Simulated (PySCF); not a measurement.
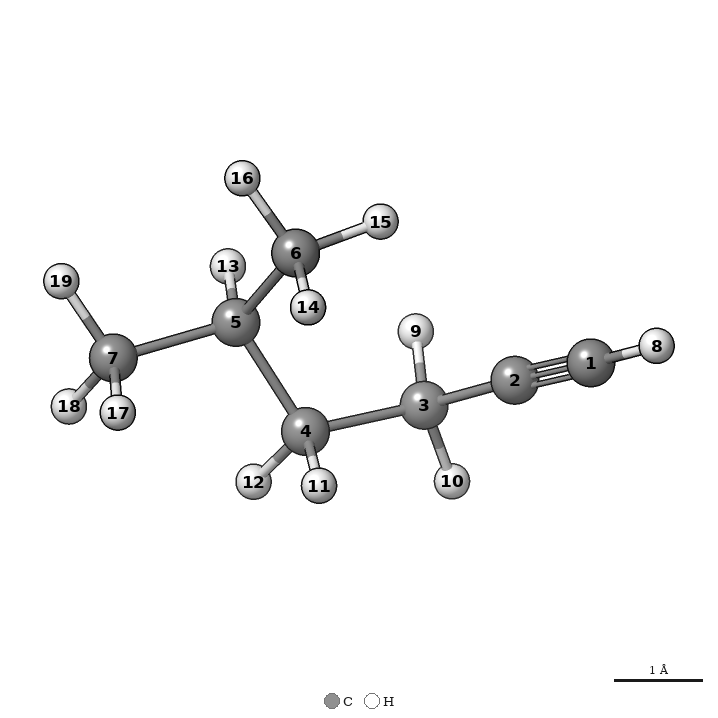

The atoms are numbered. Geometry: an end point of a reaction path computed with GFN2-xTB.

Describe the coordination of atom 1.

C1 has 2 neighbours (C2 at 1.20, H8 at 1.05 Å); the arrangement is linear.

Describe the coordination of atom 2.

C2 has 2 neighbours (C1 at 1.20, C3 at 1.45 Å); the arrangement is linear.

Describe the coordination of atom 4.

C4 has 4 neighbours (C3 at 1.54, C5 at 1.53, H11 at 1.09, H12 at 1.09 Å); the arrangement is tetrahedral.

How are the neighbours of atom 3 arranged?

C3 has 4 neighbours (C2 at 1.45, C4 at 1.54, H9 at 1.09, H10 at 1.09 Å); the arrangement is tetrahedral.

What is the dihedral angle C2–C3–C4–C5?

82° in size, that is about perpendicular.

Cost: the PBE0/pcSseg-1 NMR shielding run behind this (19 atoms in its input) took 46 s of wall time on one thread of Arm Neoverse N1, with a peak memory of 0.84 GiB. The host was shared with other jobs.
